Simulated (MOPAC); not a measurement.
# SiHCl2O2: frequency calculation

- system: SiHCl2O2, multiplicity 2, SMILES [O][Si](O)(Cl)Cl
- method: MNDO, unrestricted (MOPAC 23.2.5)

The geometry was optimised with MNDO.

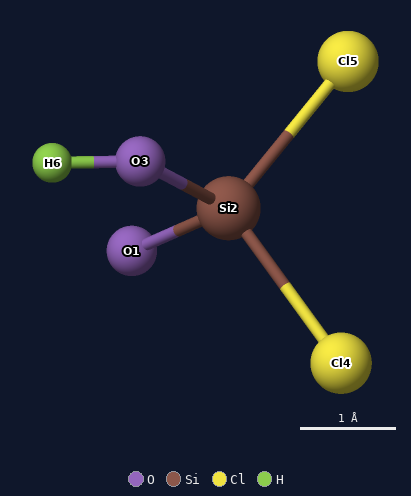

Figure 1. The input geometry (ball-and-stick view, seen at a tilt; atoms are numbered from 1 in the order of the input). Bond lengths as drawn: Cl–Si 2.10 Å, H–O 0.93 Å and O–Si 1.62 to 1.67 Å.

Input (input.mop)
```
MNDO FORCE UHF DOUBLET THERMO(298,398,100) THREADS=1 AUX(PRECISION=6)
Cl2HO2Si

O     -1.205660 +1    -0.014480 +1     1.269522 +1
Si    -0.260381 +1     0.079168 +1    -0.103018 +1
O      1.118255 +1    -0.723658 +1     0.200101 +1
Cl    -1.268058 +1    -0.784633 +1    -1.727334 +1
Cl     0.128507 +1     2.089806 +1    -0.546696 +1
H      1.358523 +1    -1.222916 +1     0.947404 +1
```

Run as:
```bash
mopac input.mop
```

What the program printed
```
MOPAC v23.2.5
MNDO CALCULATION RESULTS

 *  MNDO       - The MNDO Hamiltonian to be used
 *  DOUBLET    - SPIN STATE DEFINED AS A DOUBLET
 *  UHF        - UNRESTRICTED HARTREE-FOCK CALCULATION
 *  FORCE      - FORCE CALCULATION SPECIFIED
 *  THREADS=1  - MULTI-THREADING NOT USED
 *  AUX        - OUTPUT AUXILIARY INFORMATION
 *  THERMO     - THERMODYNAMIC QUANTITIES TO BE CALCULATED
MNDO FORCE UHF DOUBLET THERMO(298,398,100) THREADS=1 AUX(PRECISION=6)
 Cl2HO2Si

   ATOM   CHEMICAL          X               Y               Z
  NUMBER   SYMBOL      (ANGSTROMS)     (ANGSTROMS)     (ANGSTROMS)

     1       O         -1.20566000  *  -0.01448000  *   1.26952200  *
     2      Si         -0.26038100  *   0.07916800  *  -0.10301800  *
     3       O          1.11825500  *  -0.72365800  *   0.20010100  *
     4      Cl         -1.26805800  *  -0.78463300  *  -1.72733400  *
     5      Cl          0.12850700  *   2.08980600  *  -0.54669600  *
     6       H          1.35852300  *  -1.22291600  *   0.94740400  *

          CARTESIAN COORDINATES

    NO.       ATOM           X           Y           Z

     1         O         -1.2057     -0.0145      1.2695
     2        Si         -0.2604      0.0792     -0.1030
     3         O          1.1183     -0.7237      0.2001
     4        Cl         -1.2681     -0.7846     -1.7273
     5        Cl          0.1285      2.0898     -0.5467
     6         H          1.3585     -1.2229      0.9474

           Empirical Formula: H O2 Si Cl2  =     6 atoms

      MOLECULAR POINT GROUP   :   Cs

 DOUBLET STATE CALCULATION

          UHF CALCULATION, NO. OF ALPHA ELECTRONS =   16
                           NO. OF BETA  ELECTRONS =   15

          HEAT OF FORMATION =    -162.103088 KCALS/MOLE

          CARTESIAN COORDINATE DERIVATIVES

   NUMBER  ATOM         X            Y            Z

     1       O     -0.022242    -0.034979    -0.336771
     2      Si      0.076643    -0.050283    -0.167828
     3       O     -0.019408    -0.032115     0.185938
     4      Cl      0.212803     0.087841     0.123132
     5      Cl     -0.280865     0.016821     0.147948
     6       H      0.033068     0.012714     0.047582

 DIPOLE           X         Y         Z       TOTAL
 POINT-CHG.    -1.220     1.954     0.028     2.304
 HYBRID        -0.256     0.640     0.051     0.691
 SUM           -1.477     2.594     0.078     2.986

          GRADIENT NORM =   0.60035

          TIME FOR SCF CALCULATION =    0.20

          TIME FOR DERIVATIVES     =    0.01

          MOLECULAR WEIGHT =  132.00

          ROTATIONAL CONSTANTS IN CM(-1)

          A =    0.09556792   B =    0.06388359   C =    0.05202599

           PRINCIPAL MOMENTS OF INERTIA IN UNITS OF 10**(-40)*GRAM-CM**2

          A =      292.9095   B =      438.1838   C =      538.0533

          ORIENTATION OF MOLECULE IN FORCE CALCULATION

    NO.       ATOM         X         Y         Z

     1          O      -1.9056    0.3299   -0.0007
     2         Si      -0.2364    0.3299   -0.0007
     3          O       0.2501    1.8792   -0.0007
     4         Cl       0.4801   -0.6619    1.7031
     5         Cl       0.4615   -0.6719   -1.7037
     6          H      -0.2564    2.6569    0.0636

    FIRST DERIVATIVES WILL BE USED IN THE CALCULATION OF SECOND DERIVATIVES

          ESTIMATED TIME TO COMPLETE CALCULATION =        7.31 SECONDS

    FOR POINT-GROUP Cs   THERE ARE   2 UNIQUE SYMMETRY FUNCTIONS.

 STEP:   1 TIME =     0.01 SECS, INTEGRAL =      0.01 TIME LEFT: 172799.79
 STEP:   2 TIME =     0.00 SECS, INTEGRAL =      0.01 TIME LEFT: 172799.79
 STEP:   3 TIME =     0.05 SECS, INTEGRAL =      0.06 TIME LEFT: 172799.73
 STEP:   4 TIME =     0.01 SECS, INTEGRAL =      0.07 TIME LEFT: 172799.73
 STEP:   5 TIME =     0.00 SECS, INTEGRAL =      0.07 TIME LEFT: 172799.73
 STEP:   6 TIME =     0.02 SECS, INTEGRAL =      0.09 TIME LEFT: 172799.71
 STEP:   7 TIME =     0.00 SECS, INTEGRAL =      0.09 TIME LEFT: 172799.71
 STEP:   8 TIME =     0.01 SECS, INTEGRAL =      0.09 TIME LEFT: 172799.70
 STEP:   9 TIME =     0.01 SECS, INTEGRAL =      0.10 TIME LEFT: 172799.70
 STEP:  10 TIME =     0.01 SECS, INTEGRAL =      0.11 TIME LEFT: 172799.69
 STEP:  11 TIME =     0.00 SECS, INTEGRAL =      0.11 TIME LEFT: 172799.69
 STEP:  12 TIME =     0.00 SECS, INTEGRAL =      0.11 TIME LEFT: 172799.69
 STEP:  13                       INTEGRAL =      0.11 TIME LEFT: 172799.69
 STEP:  14                       INTEGRAL =      0.11 TIME LEFT: 172799.69
 STEP:  15                       INTEGRAL =      0.11 TIME LEFT: 172799.69
 STEP:  16 TIME =     0.00 SECS, INTEGRAL =      0.11 TIME LEFT: 172799.69
 STEP:  17 TIME =     0.01 SECS, INTEGRAL =      0.12 TIME LEFT: 172799.68
 STEP:  18 TIME =     0.00 SECS, INTEGRAL =      0.12 TIME LEFT: 172799.68

(To convert to Hartree/Bohr^2, multiply by (10^(-21) x N x a0^2)/(4.184 x 627.51) =  0.0642)

           FORCE MATRIX IN MILLIDYNES/ANGSTROM

                  O  1      Si  2       O  3      Cl  4      Cl  5       H  6
 ------------------------------------------------------------------------------
     O    1   5.511099
    Si    2   5.116059  11.147734
     O    3   0.421319   5.407184  13.274602
    Cl    4   0.258915   2.617802   0.297072   3.087429
    Cl    5   0.250636   2.651565   0.288765   0.214891   3.087429
     H    6   0.022796   0.727120   9.303789   0.030757   0.031036   9.519543

          HEAT OF FORMATION =    -162.103088 KCALS/MOLE

          ZERO POINT ENERGY      13.466 KCAL/MOL

           NORMAL COORDINATE ANALYSIS (Total motion = 1 Angstrom)

   Root No.       1         2         3         4         5         6         7         8

                 1 A'      1 A"      2 A'      2 A"      3 A'      3 A"      4 A'      4 A"

                 145.5     169.8     237.1     261.7     287.3     306.3     498.1     615.0

           1   -0.0615    0.0025    0.1532    0.0008    0.0526   -0.0004   -0.1303   -0.0003
           2    0.1440    0.0018   -0.1470    0.0003    0.2102   -0.0003   -0.0332   -0.0006
           3   -0.0000    0.3398    0.0001    0.1054   -0.0012   -0.0645    0.0007   -0.0346
           4   -0.0627   -0.0001    0.1454   -0.0005    0.0490    0.0002   -0.0958    0.0029
           5    0.0920   -0.0001    0.1031   -0.0003   -0.0610    0.0001    0.1376    0.0023
           6   -0.0001   -0.0085   -0.0015   -0.0605    0.0000    0.0131   -0.0001    0.4056
           7   -0.1113   -0.0024   -0.0720    0.0005   -0.1920   -0.0007    0.0520   -0.0008
           8    0.1079   -0.0017    0.1812    0.0007    0.0167   -0.0006    0.1136   -0.0002
           9   -0.0003   -0.2995   -0.0002    0.1044    0.0012   -0.1013   -0.0004   -0.0477
          10    0.0650   -0.0960   -0.0724   -0.0301    0.0179    0.0166    0.0534   -0.0563
          11   -0.0952   -0.0615   -0.0502    0.0515   -0.0253   -0.0186   -0.0754    0.0772
          12   -0.1694   -0.0029    0.0002   -0.0319    0.0710    0.0215    0.1185   -0.1445
          13    0.0667    0.0961   -0.0731    0.0297    0.0161   -0.0164    0.0526    0.0545
          14   -0.0939    0.0616   -0.0494   -0.0517   -0.0264    0.0188   -0.0757   -0.0787
          15    0.1696   -0.0050    0.0010   -0.0317   -0.0711    0.0215   -0.1186   -0.1444
          16   -0.1416   -0.0012   -0.2225    0.0040   -0.3476    0.0057    0.1856    0.0007
          17    0.0887   -0.0008    0.0850    0.0035   -0.0827    0.0045    0.1994    0.0009
          18    0.0000   -0.1239    0.0009    0.5944    0.0027    0.7551   -0.0017    0.1657

   Root No.       9        10        11        12

                 5 A'      6 A'      7 A'      8 A'

                 765.3     959.6    1060.9    4113.1

           1    0.0462    0.4095    0.0124   -0.0001
           2    0.0010   -0.0036    0.0035   -0.0000
           3   -0.0005   -0.0024   -0.0003    0.0002
           4    0.0098   -0.2583   -0.0240    0.0006
           5    0.0487    0.0200   -0.1286    0.0002
           6   -0.0004    0.0019    0.0010    0.0001
           7   -0.1015    0.0323    0.0082    0.0302
           8   -0.1037   -0.0007    0.1805   -0.0508
           9    0.0014   -0.0004   -0.0006    0.0004
          10   -0.0010    0.0065   -0.0021    0.0002
          11   -0.0014   -0.0046    0.0023   -0.0002
          12    0.0009    0.0094   -0.0042   -0.0002
          13   -0.0007    0.0052   -0.0016   -0.0002
          14   -0.0013   -0.0049    0.0032    0.0003
          15   -0.0008   -0.0096    0.0041   -0.0001
          16    0.6618   -0.2271    0.4712   -0.4933
          17    0.3642   -0.1547    0.4690    0.7994
          18   -0.0070    0.0025   -0.0056   -0.0006

           MASS-WEIGHTED COORDINATE ANALYSIS (NORMAL COORDINATES)

   Root No.       1         2         3         4         5         6         7         8

                 1 A'      1 A"      2 A'      2 A"      3 A'      3 A"      4 A'      4 A"

                 145.5     169.8     237.1     261.7     287.3     306.3     498.1     615.0

           1   -0.1211    0.0049    0.3642    0.0029    0.1462   -0.0018   -0.3008   -0.0005
           2    0.2833    0.0035   -0.3494    0.0012    0.5840   -0.0011   -0.0765   -0.0009
           3   -0.0000    0.6613    0.0003    0.3957   -0.0033   -0.2741    0.0016   -0.0530
           4   -0.1635   -0.0002    0.4582   -0.0023    0.1802    0.0009   -0.2930    0.0060
           5    0.2399   -0.0002    0.3247   -0.0017   -0.2245    0.0005    0.4209    0.0047
           6   -0.0002   -0.0220   -0.0048   -0.3011    0.0000    0.0738   -0.0002    0.8224
           7   -0.2191   -0.0048   -0.1711    0.0020   -0.5336   -0.0029    0.1200   -0.0012
           8    0.2123   -0.0034    0.4308    0.0026    0.0464   -0.0025    0.2622   -0.0003
           9   -0.0006   -0.5829   -0.0004    0.3921    0.0033   -0.4301   -0.0009   -0.0730
          10    0.1905   -0.2781   -0.2563   -0.1680    0.0741    0.1052    0.1833   -0.1283
          11   -0.2788   -0.1782   -0.1776    0.2876   -0.1046   -0.1177   -0.2589    0.1759
          12   -0.4963   -0.0083    0.0007   -0.1783    0.2938    0.1359    0.4072   -0.3291
          13    0.1954    0.2784   -0.2588    0.1661    0.0667   -0.1039    0.1808    0.1241
          14   -0.2750    0.1784   -0.1747   -0.2891   -0.1094    0.1188   -0.2599   -0.1793
          15    0.4968   -0.0146    0.0036   -0.1773   -0.2942    0.1359   -0.4073   -0.3289
          16   -0.0699   -0.0006   -0.1328    0.0038   -0.2425    0.0060    0.1075    0.0003
          17    0.0438   -0.0004    0.0507    0.0033   -0.0577    0.0047    0.1155    0.0004
          18    0.0000   -0.0605    0.0006    0.5601    0.0019    0.8048   -0.0010    0.0636

   Root No.       9        10        11        12

                 5 A'      6 A'      7 A'      8 A'

                 765.3     959.6    1060.9    4113.1

           1    0.1835    0.7579    0.0413   -0.0002
           2    0.0040   -0.0067    0.0116   -0.0002
           3   -0.0020   -0.0045   -0.0010    0.0010
           4    0.0516   -0.6333   -0.1055    0.0031
           5    0.2561    0.0491   -0.5655    0.0009
           6   -0.0019    0.0046    0.0043    0.0004
           7   -0.4029    0.0598    0.0273    0.1241
           8   -0.4114   -0.0012    0.5988   -0.2088
           9    0.0057   -0.0008   -0.0021    0.0015
          10   -0.0056    0.0178   -0.0106    0.0010
          11   -0.0080   -0.0127    0.0115   -0.0015
          12    0.0052    0.0259   -0.0210   -0.0011
          13   -0.0041    0.0144   -0.0078   -0.0011
          14   -0.0074   -0.0135    0.0159    0.0019
          15   -0.0048   -0.0266    0.0200   -0.0008
          16    0.6592   -0.1055    0.3924   -0.5094
          17    0.3628   -0.0718    0.3905    0.8255
          18   -0.0070    0.0012   -0.0047   -0.0006

          DESCRIPTION OF VIBRATIONS

 VIBRATION          1    1A'         ATOM PAIR     ENERGY CONTRIBUTION    RADIAL
 FREQUENCY           145.54         Si2 -- O 3         +47.5% (226.0%)     47.9%
 TRANSITION DIPOLE   1.0708         Si2 -- Cl5         +16.7% (133.8%)      0.2%
 TRAVEL (Ang.)       0.2186         Si2 -- Cl4         +16.7% (133.8%)      0.2%
 REDUCED MASS        9.6953         O 1 -- Si2         +11.4% (110.9%)     48.9%
 EFFECTIVE MASS     70.5967
 FORCE CONSTANT      0.1210

 VIBRATION          2    1A"         ATOM PAIR     ENERGY CONTRIBUTION    RADIAL
 FREQUENCY           169.76         O 1 -- Si2         +35.2% ( 71.2%)      0.0%
 TRANSITION DIPOLE   0.1361         Si2 -- O 3         +30.1% ( 65.9%)      0.0%
 TRAVEL (Ang.)       0.2627         O 3 -- H 6         +29.7% ( 65.5%)      0.5%
 REDUCED MASS        5.7554         Si2 -- Cl5          +2.5% ( 19.1%)      0.0%
 EFFECTIVE MASS     19.6062
 FORCE CONSTANT      0.0977

 VIBRATION          3    2A'         ATOM PAIR     ENERGY CONTRIBUTION    RADIAL
 FREQUENCY           237.12         Si2 -- O 3         +38.8% (230.1%)      1.9%
 TRANSITION DIPOLE   1.6894         Si2 -- Cl5         +19.2% (162.1%)      0.0%
 TRAVEL (Ang.)       0.2329         Si2 -- Cl4         +19.2% (162.1%)      0.0%
 REDUCED MASS        5.2437         O 1 -- Si2         +12.3% (129.6%)      1.9%
 EFFECTIVE MASS     59.0771         O 3 -- H 6         +10.5% (119.6%)     78.5%
 FORCE CONSTANT      0.1737

 VIBRATION          4    2A"         ATOM PAIR     ENERGY CONTRIBUTION    RADIAL
 FREQUENCY           261.65         Si2 -- O 3         +27.9% ( 74.2%)      0.0%
 TRANSITION DIPOLE   0.2583         O 1 -- Si2         +26.0% ( 71.7%)      0.0%
 TRAVEL (Ang.)       0.3183         O 3 -- H 6         +18.6% ( 60.6%)      0.4%
 REDUCED MASS        2.5435         Si2 -- Cl5         +13.7% ( 52.1%)      6.8%
 EFFECTIVE MASS     17.8491         Si2 -- Cl4         +13.7% ( 52.1%)      6.9%
 FORCE CONSTANT      0.1026

 VIBRATION          5    3A'         ATOM PAIR     ENERGY CONTRIBUTION    RADIAL
 FREQUENCY           287.35         Si2 -- O 3         +54.2% (143.7%)      0.3%
 TRANSITION DIPOLE   1.4600         O 1 -- Si2         +15.4% ( 76.5%)      0.2%
 TRAVEL (Ang.)       0.2319         Si2 -- Cl5         +11.1% ( 65.2%)     19.0%
 REDUCED MASS        4.3651         Si2 -- Cl4         +11.1% ( 65.2%)     19.0%
 EFFECTIVE MASS     35.2746
 FORCE CONSTANT      0.2124

 VIBRATION          6    3A"         ATOM PAIR     ENERGY CONTRIBUTION    RADIAL
 FREQUENCY           306.34         O 3 -- H 6         +75.6% ( 88.8%)      0.5%
 TRANSITION DIPOLE   1.1197         Si2 -- O 3         +11.0% ( 33.9%)      0.0%
 TRAVEL (Ang.)       0.4292         O 1 -- Si2          +5.0% ( 22.8%)      0.0%
 REDUCED MASS        1.1949         Si2 -- Cl5          +4.2% ( 21.0%)     69.9%
 EFFECTIVE MASS      7.6265
 FORCE CONSTANT      0.0661

 VIBRATION          7    4A'         ATOM PAIR     ENERGY CONTRIBUTION    RADIAL
 FREQUENCY           498.13         Si2 -- Cl4         +29.2% ( 88.5%)     77.7%
 TRANSITION DIPOLE   2.5361         Si2 -- Cl5         +29.2% ( 88.5%)     77.6%
 TRAVEL (Ang.)       0.1368         Si2 -- O 3         +16.3% ( 66.1%)      0.4%
 REDUCED MASS        7.2307         O 1 -- Si2         +14.1% ( 61.4%)      0.0%
 EFFECTIVE MASS     31.5149         O 3 -- H 6         +11.1% ( 54.7%)     61.9%
 FORCE CONSTANT      1.0571

 VIBRATION          8    4A"         ATOM PAIR     ENERGY CONTRIBUTION    RADIAL
 FREQUENCY           615.02         Si2 -- Cl5         +30.1% ( 85.2%)     82.3%
 TRANSITION DIPOLE   6.6205         Si2 -- Cl4         +30.1% ( 85.2%)     82.1%
 TRAVEL (Ang.)       0.0868         Si2 -- O 3         +19.9% ( 69.3%)      0.0%
 REDUCED MASS       14.5678         O 1 -- Si2         +19.7% ( 69.0%)      0.0%
 EFFECTIVE MASS     30.0194
 FORCE CONSTANT      3.2465

 VIBRATION          9    5A'         ATOM PAIR     ENERGY CONTRIBUTION    RADIAL
 FREQUENCY           765.29         O 3 -- H 6         +55.1% ( 93.4%)      0.3%
 TRANSITION DIPOLE   1.5942         Si2 -- O 3         +33.2% ( 72.5%)     91.6%
 TRAVEL (Ang.)       0.1987         O 1 -- Si2          +4.8% ( 27.4%)     21.5%
 REDUCED MASS        2.2318         Si2 -- Cl4          +3.4% ( 23.3%)     16.9%
 EFFECTIVE MASS      9.9831
 FORCE CONSTANT      0.7701

 VIBRATION         10    6A'         ATOM PAIR     ENERGY CONTRIBUTION    RADIAL
 FREQUENCY           959.57         O 1 -- Si2         +62.8% ( 98.6%)     99.8%
 TRANSITION DIPOLE   3.5235         Si2 -- O 3         +12.2% ( 43.5%)      5.3%
 TRAVEL (Ang.)       0.0845         Si2 -- Cl4         +12.0% ( 43.1%)     16.9%
 REDUCED MASS        9.8516         Si2 -- Cl5         +12.0% ( 43.1%)     17.3%
 EFFECTIVE MASS     20.2516
 FORCE CONSTANT      5.3446

 VIBRATION         11    7A'         ATOM PAIR     ENERGY CONTRIBUTION    RADIAL
 FREQUENCY          1060.92         Si2 -- O 3         +47.1% ( 89.0%)     96.4%
 TRANSITION DIPOLE   1.2724         O 3 -- H 6         +28.2% ( 68.9%)     78.8%
 TRAVEL (Ang.)       0.1102         O 1 -- Si2          +8.3% ( 37.4%)      6.1%
 REDUCED MASS        5.2366         Si2 -- Cl5          +8.2% ( 37.1%)     19.2%
 EFFECTIVE MASS     15.5486
 FORCE CONSTANT      3.4726

 VIBRATION         12    8A'         ATOM PAIR     ENERGY CONTRIBUTION    RADIAL
 FREQUENCY          4113.09         O 3 -- H 6         +99.5% (100.0%)     99.4%
 TRANSITION DIPOLE   0.9777         Si2 -- O 3          +0.5% (  6.8%)     45.8%
 TRAVEL (Ang.)       0.1315
 REDUCED MASS        0.9481
 EFFECTIVE MASS      1.4046
 FORCE CONSTANT      9.4505

      SYMMETRY NUMBER FOR POINT-GROUP Cs  =  1

          SYSTEM IS A GROUND STATE

 Cl2HO2Si

          MOLECULE IS NOT LINEAR

          THERE ARE 12 GENUINE VIBRATIONS IN THIS SYSTEM
          THIS THERMODYNAMICS CALCULATION IS LIMITED TO
          MOLECULES WHICH HAVE NO INTERNAL ROTATIONS

                    CALCULATED THERMODYNAMIC PROPERTIES
                                          *
   TEMP. (K)   PARTITION FUNCTION   H.O.F.    ENTHALPY  HEAT CAPACITY ENTROPY
                                   KCAL/MOL   CAL/MOLE    CAL/K/MOL  CAL/K/MOL

 298.00  VIB.     0.1509D+02                  2271.2741    14.3715    13.0153
         ROT.     0.2964D+06                   888.2803     2.9808    28.0188
         INT.     0.4474D+07                  3159.5544    17.3523    41.0341
         TRA.     0.1466D+28                  1480.4672     4.9680    40.5433
         TOT.                     -162.103    4640.0216    22.3203    81.5774

 298.00  VIB.     0.1509D+02                  2271.2741    14.3715    13.0153
         ROT.     0.2964D+06                   888.2803     2.9808    28.0188
         INT.     0.4474D+07                  3159.5544    17.3523    41.0341
         TRA.     0.1466D+28                  1480.4672     4.9680    40.5433
         TOT.                     -162.103    4640.0216    22.3203    81.5774

 398.00  VIB.     0.5290D+02                  3828.0661    16.6036    17.5044
         ROT.     0.4576D+06                  1186.3609     2.9808    28.8814
         INT.     0.2421D+08                  5014.4271    19.5844    46.3858
         TRA.     0.2263D+28                  1977.2682     4.9680    41.9808
         TOT.                     -159.751    6991.6953    24.5524    88.3666

   *: NOTE: HEATS OF FORMATION ARE RELATIVE TO THE
            ELEMENTS IN THEIR STANDARD STATE AT 298K
              (=  Standard Enthalpy of Formation).

            Hvib:  Zero-point energy is not included.
                   frequencies of less than zero cm-1 are not included.
            Hrot = (3/2)RT
            Htra = (3/2)RT + pV = (5/2)RT

            Heat capacity is Cp, not Cv

           FORCE CONSTANT IN CARTESIAN COORDINATES (Millidynes/A)

    ATOM   CHEMICAL       X               Y               Z
   NUMBER   SYMBOL  FORCE CONSTANT  FORCE CONSTANT  FORCE CONSTANT

      1       O        5.490879        0.362266        0.295822
      2      Si        6.949326        7.543213        4.343767
      3       O        3.671428       11.963718        0.368016
      4      Cl        0.532846        0.845821        2.077533
      5      Cl        0.509556        0.872280        2.074364
      6       H        2.872011        6.999431        0.050477

 *                    *
 * JOB ENDED NORMALLY *
 *                    *

 TOTAL JOB TIME:             0.35 SECONDS

 == MOPAC DONE ==
```

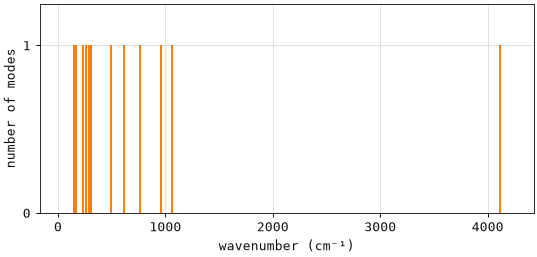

Figure 2. Harmonic vibrational wavenumbers from the force constants; neighbouring modes closer than 18 cm⁻¹ are counted in one stick. 12 modes from 146 to 4113 cm⁻¹, none imaginary.

Summary

- outcome: converged
- heat of formation: −162.10 kcal/mol
- basis functions: 21
- zero-point energy: 0.021460 hartree
- wavenumbers, lowest and highest: 146 and 4113 cm⁻¹
- hardware: 1 thread of AMD EPYC (Zen 4), 64 GiB of memory available, shared host
- peak memory: 0.092 GiB

Notes

MOPAC's energies along a path are heats of formation.
